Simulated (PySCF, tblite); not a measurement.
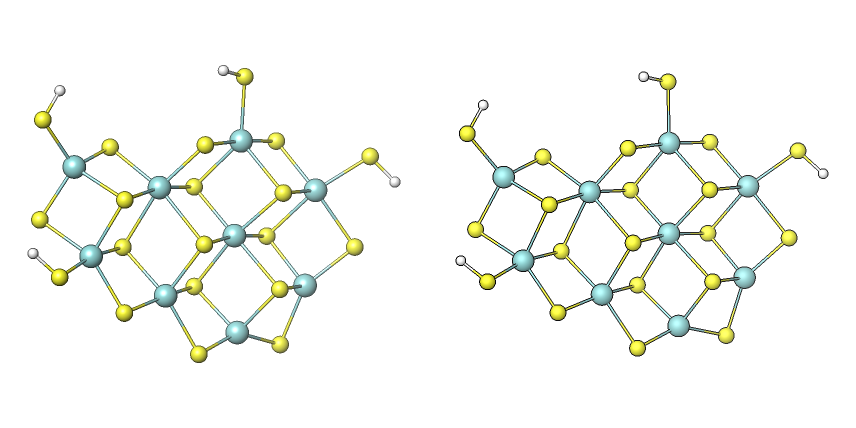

The same structure drawn twice, from different directions. Colours: zirconium light teal, sulfur yellow, hydrogen white.

The species is neutral and a spin singlet. The geometry was computed by an optimisation with GFN1-xTB.

> What is the molecular formula?

H4S20Zr9, 33 atoms: 4 hydrogen, 20 sulfur and 9 zirconium.

> How many bonds of each kind are drawn?

44 S–Zr, 4 S–H. Sticks follow a distance rule.

> What is the point group of this geometry?

C1.

More results for the same structure follow; atom numbers are the same in all pictures, views and colours differ.

**Geometry**

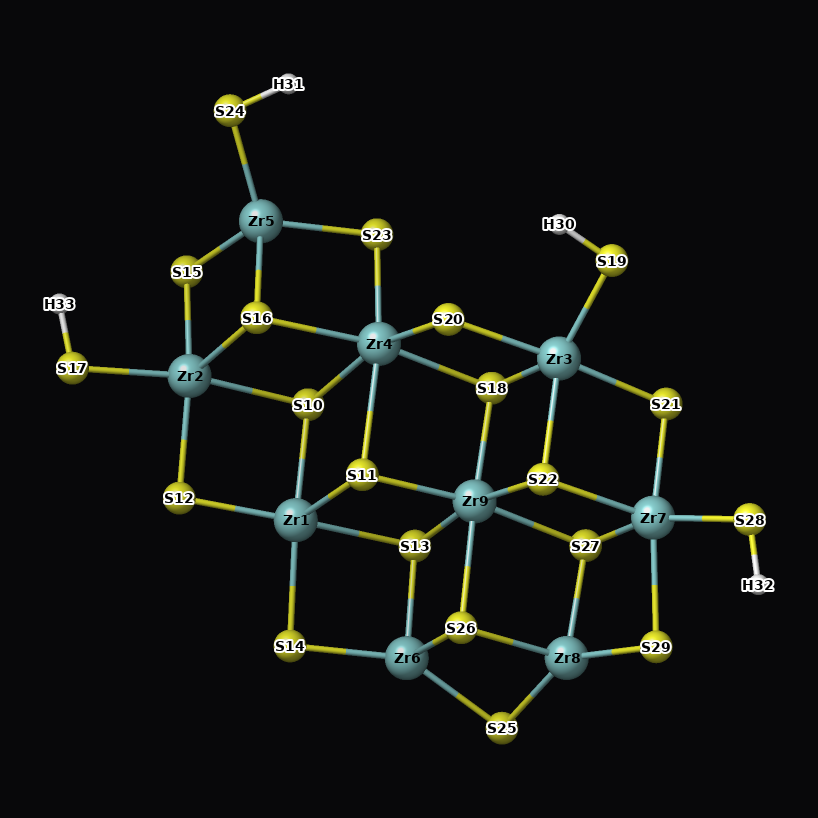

Give these bond angles: Zr1–S10–Zr2, Zr1–S11–Zr9, Zr3–S21–Zr7, Zr6–S25–Zr8, S10–Zr4–S16, S12–Zr2–S16, S12–Zr2–S17, S18–Zr9–S22, S19–Zr3–S20, S25–Zr8–S26, S26–Zr9–S27, S28–Zr7–S29.

```csv
angle,degrees
Zr1–S10–Zr2,89.1
Zr1–S11–Zr9,97.5
Zr3–S21–Zr7,99.1
Zr6–S25–Zr8,87.4
S10–Zr4–S16,79.7
S12–Zr2–S16,117.9
S12–Zr2–S17,88.5
S18–Zr9–S22,93.0
S19–Zr3–S20,91.5
S25–Zr8–S26,88.2
S26–Zr9–S27,84.0
S28–Zr7–S29,86.8
```

**Electronic properties**

Method: B3LYP/def2-SVP, gas phase, core potentials on Zr (PySCF 2.14.0). Excitations: vertical, linear response.

> Give the lowest vertical singlet excitation at this level.

2.20 eV.

> Give the LUMO energy (Kohn–Sham orbital) at this level.

−4.35 eV.

> Estimate the HOMO energy (Kohn–Sham orbital).

−7.20 eV.

> Estimate the mean static polarisability.

787.2 bohr³.

**Dipole moment**

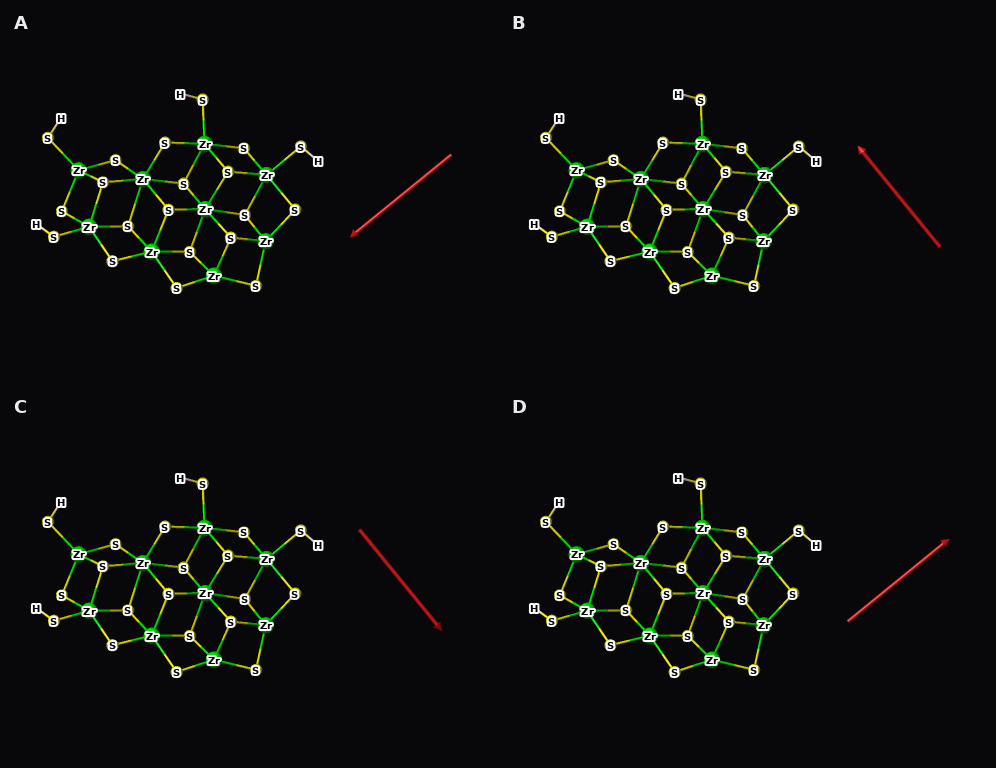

The same molecule four times, each with an arrow. Level of theory: B3LYP/def2-SVP, gas phase, core potentials on Zr (PySCF 2.14.0).

> Which arrow points along the dipole moment, from the negative to the positive end?

C. The dipole moment is 5.11 D.

**Charges**

The questions are on ESP-fitted charges. Properties computed with B3LYP/def2-SVP, gas phase, core potentials on Zr (PySCF 2.14.0).

> Which atom carries the highest charge (most positive or least negative)?

Zr8 (1.10 e).

> And the lowest?

S25, S26, S29 (−0.54 e).

List the ESP-fitted charges.

```
atom  value (e)
 Zr1       0.94
 Zr2       0.80
 Zr3       0.75
 Zr4       0.77
 Zr5       0.74
 Zr6       1.05
 Zr7       0.87
 Zr8       1.10
 Zr9       0.70
 S10      −0.50
 S11      −0.40
 S12      −0.39
 S13      −0.48
 S14      −0.49
 S15      −0.36
 S16      −0.42
 S17      −0.40
 S18      −0.30
 S19      −0.38
 S20      −0.43
 S21      −0.34
 S22      −0.37
 S23      −0.39
 S24      −0.37
 S25      −0.54
 S26      −0.54
 S27      −0.50
 S28      −0.44
 S29      −0.54
 H30       0.20
 H31       0.20
 H32       0.24
 H33       0.20
```

The geometry is semi-empirical. Around Zr such bond lengths and angles can be off by a tenth of an ångström or more and by several degrees, and values that hang on the shape move with them.

Wall times with 33 atoms in the input: TDDFT B3LYP/def2-SVP in PySCF, 8.1 min, on 8 threads of Arm Neoverse V1. The hosts were shared with other jobs.
